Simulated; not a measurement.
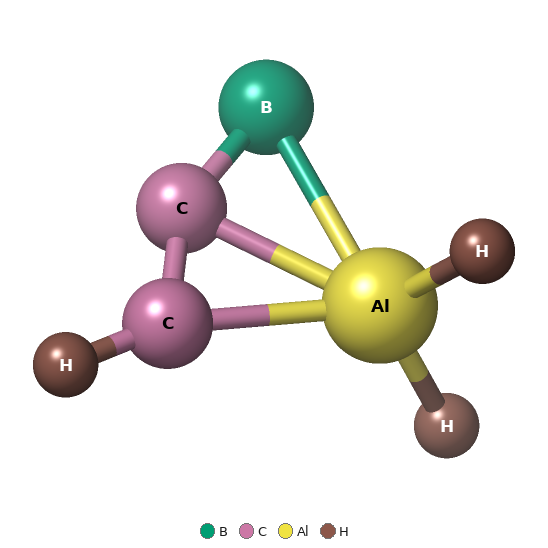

The species has charge −1 and is a spin singlet. The computed structure is the end point of a PBE0-D4/def2-TZVPD optimisation. No frequency run is at hand to confirm it as a minimum. Properties computed with RKS r2SCAN-D4/def2-TZVPPD.

What does the calculation give?

The species is C2H3AlB(-).
- dispersion correction: −4.1 kJ/mol

A run of the r2SCAN-D4/def2-TZVPPD calculation behind this (7 atoms in its input) took 6.5 s of wall time on 2 threads of Arm Neoverse V2. The host was shared, and the program was a development build.
